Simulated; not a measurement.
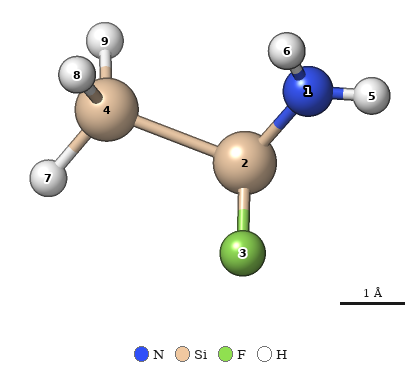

*The structure (ball-and-stick view, seen at a tilt; atoms are numbered from 1 in the order of the input).*

**Single-point calculation of Si2NH5F**

System: Si2NH5F, multiplicity 4.
Method: wB97M-V/def2-SVP, UKS.

The geometry is that of the parent species in another charge or spin state. The geometry comes from this level: PBE0-D4/def2-TZVP.

**The input**
```yaml
crystal:
  periodic: [false, false, false]
  atoms:
    - {symbol: "N", position_ang: [-0.977000, 1.372900, -0.683600]}
    - {symbol: Si, position_ang: [-0.847900, -0.322400, -0.578100]}
    - {symbol: F, position_ang: [-0.495500, -1.010700, -1.997200]}
    - {symbol: Si, position_ang: [0.823900, -0.883000, 0.969100]}
    - {symbol: H, position_ang: [-1.742300, 1.833700, -1.147400]}
    - {symbol: H, position_ang: [-0.198200, 1.993200, -0.528800]}
    - {symbol: H, position_ang: [1.132000, -2.331800, 0.856500]}
    - {symbol: H, position_ang: [2.078500, -0.103500, 0.756900]}
    - {symbol: H, position_ang: [0.315000, -0.594800, 2.335600]}
basis:
  gaussian:
    orbitals: def2-SVP
magnetization:
  spin_polarized: true
  initial_magnetization: 3
hamiltonian:
  xc: {name: wB97M-V}
accuracy: high
output:
  orbitals: {seedname: orbitals}
```

Command:
```bash
dft run job.yaml --threads 1 --pin off --max-ram 3480MiB --events-out events.jsonl --progress --plain --runs-dir runs
```

**Output**
```
Functional definition: wB97M-V
  name "wB97M-V"
  parameter omega = 0.3/bohr
  parameter cx = 0.15
  parameter cx01 = 1.007
  parameter cx10 = 0.259
  parameter css00 = 0.443
  parameter css04 = -1.437
  parameter css10 = -4.535
  parameter css20 = -3.390
  parameter css43 = 4.278
  parameter cos00 = 1.000
  parameter cos10 = 1.358
  parameter cos20 = 2.924
  parameter cos21 = -8.812
  parameter cos60 = -1.390
  parameter cos61 = 9.142
  parameter b = 6.0
  parameter c = 0.01
  gx(w, u) = 1 - cx + cx01*u + cx10*w
  gss(w, u) = css00 + css04*u^4 + css10*w + css20*w^2 + css43*w^4*u^3
  gos(w, u) = cos00 + cos10*w + (cos20 + cos21*u)*w^2 + (cos60 + cos61*u)*w^6
  exchange = spin_sum(e_x_unif_sr(omega)*gx(b97_w, b97_u_x)) + cx*exact_x_sr(omega) + exact_x_lr(omega)
  correlation = spin_sum(e_c_pw_mod_same_spin*gss(b97_w, b97_u_same))
      + integral(e_c_pw_mod_opposite_spin*gos(b97_w_opposite, b97_u_opposite)) + vv10(b, c)
1922 factors; integrals over basis functions are off by at most 3.4e-9 eV
391 factors; integrals over basis functions are off by at most 2.1e-9 eV
mean field evaluation 1: about -20020.8303 eV, gradient 3.3e1 eV
mean field evaluation 2: about -20018.2338 eV, gradient 4.2e1 eV
mean field evaluation 4: about -20025.7995 eV, gradient 3.1e0 eV
mean field evaluation 8: about -20026.0262 eV, gradient 7.6e-1 eV
mean field evaluation 16: about -20026.1634 eV, gradient 4.3e-1 eV
mean field evaluation 32: about -20026.2830 eV, gradient 1.1e0 eV
mean field -20026.30079173 eV, -735.9529797819 hartree, gradient 5.1e-8 eV, S^2 3.754189; 6 other end points of the search recorded, 0 dependent functions left out
reference -20026.30079621 eV, -735.9529799467 hartree; 26, 23 occupied and 63, 66 virtual orbitals, 1922 factors
Total energy: -20026.30079621 eV, -735.9529799467 hartree
```

**Results in brief**

| quantity | value |
| --- | --- |
| outcome | converged |
| total energy | −735.952980 hartree |
| basis functions | 89 |
| ⟨S²⟩ | 3.754 |
| SCF solution under orbital rotations | stable |
| HOMO (either spin) | −3.51 eV |
| LUMO (either spin) | −4.17 eV |
| hardware | 1 thread of Arm Neoverse V2, 24 GiB of memory available, shared host |
| wall time | 2.8 min |
| peak memory | 1.1 GiB |
